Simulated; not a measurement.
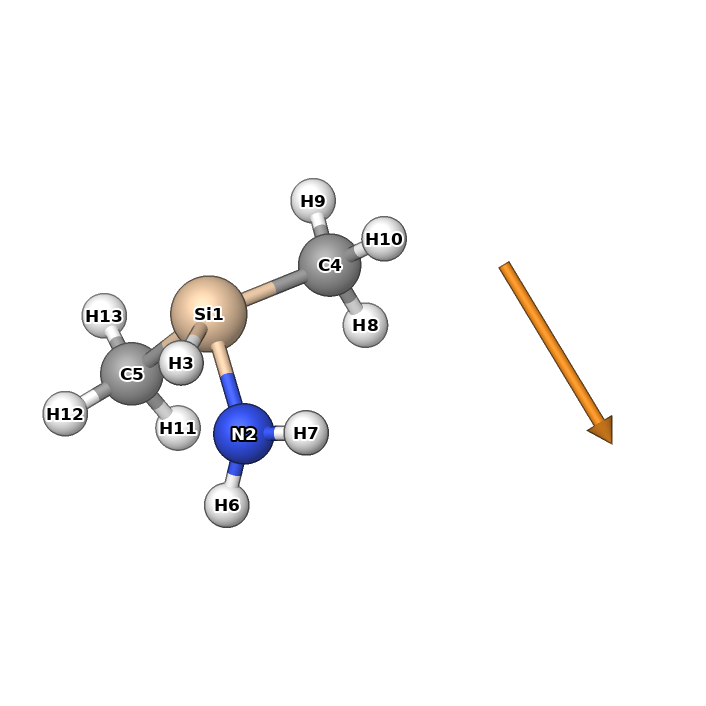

The arrow beside the molecule shows the direction of the dipole moment, from the negative to the positive end (its length means nothing). The geometry was computed by a saddle-point search with PBE0-D4/def2-TZVP. Level of theory: RKS PBE0-D4/def2-TZVP.

### How large is the dipole moment?

2.25 D; it points from the side of H9, H13 to the side of H6 (the outermost atoms at the two ends).

Time and hardware: the PBE0-D4/def2-TZVP vibrational analysis behind this (13 atoms in its input) needed 1.8 min of wall time on 4 threads (processor not recorded). The program was a development build.
